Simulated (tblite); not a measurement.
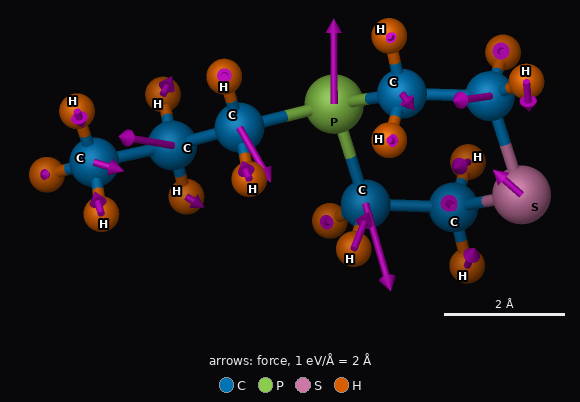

Starting geometry of C7H15PS with the computed forces as purple arrows. The picture is a ball-and-stick view, seen from a free direction.

Computed with GFN2-xTB geometry optimisation, gas phase in tblite 0.8.0. 

### Is this structure relaxed? If not, where do the atoms go?

It isn't relaxed: the largest force vector, on a C atom, is 0.84 eV/Å. The final displacements follow the starting forces only in part (cosine between the two patterns 0.38). The atom that moves furthest after the best rigid fit is an H atom (0.083 Å). By element the largest moves are H 0.083 Å, S 0.064 Å, P 0.036 Å, C 0.035 Å. Among the contacts that change: C–P 1.840 → 1.866 Å, C–H 1.112 → 1.095 Å, C–C 1.537 → 1.523 Å, C–S 1.833 → 1.820 Å. Bond angles that change, for instance: C–C–H 108.3° → 111.2°, H–C–H 106.9° → 109.1°. Over 29 geometry steps the energy falls by 0.069 eV.

The GFN2-xTB geometry optimisation behind this (24 atoms in its input) took 0.3 s of wall time on one thread of Arm Neoverse V1, with a peak memory of 0.18 GiB. The host was shared with other jobs, which can slow a run.
